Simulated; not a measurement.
# STM images of 2H-MoSSe on Au(111)

Constant-current images of 2H-MoSSe on Au(111), simulated with PBE-D3(BJ), 12 × 12 k-points in the plane, at a sample bias of −0.4 V and +0.4 V. Heights count from the topmost atom.

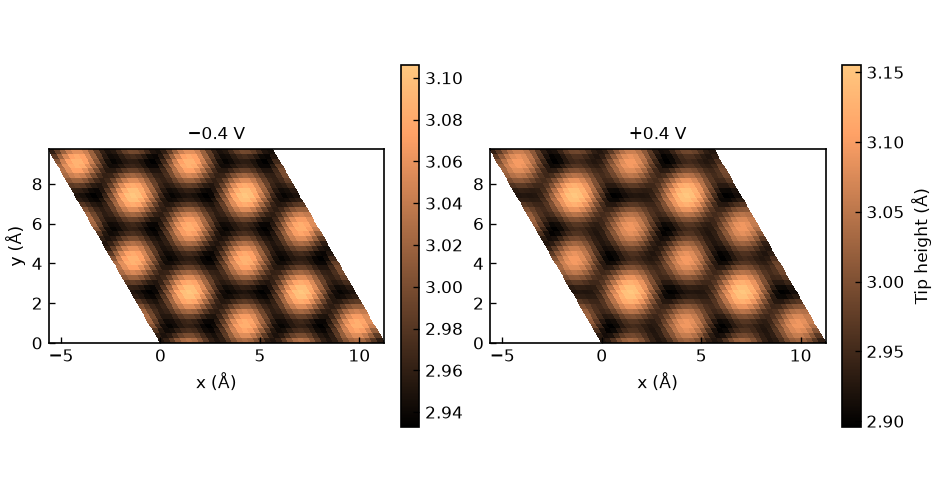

At −0.4 V, where electrons tunnel out of filled states of the sample, the tip stands highest over an S atom of the outermost layer, and its height varies by 0.17 Å. At +0.4 V, where electrons tunnel into empty states of the sample, the tip stands highest over an S atom of the outermost layer, and its height varies by 0.26 Å. Both polarities show the maximum at the same kind of site. The images rest on the density of states at the tip's centre (Tersoff–Hamann), without a real tip's shape or forces.

The run (SCF and DOS, PBE-D3(BJ), Mo3Au16Se3S3, 25 atoms, k-mesh 12×12×1, cutoff 420 eV) took 7.3 min on 4 threads of Arm Neoverse V1, shared host.
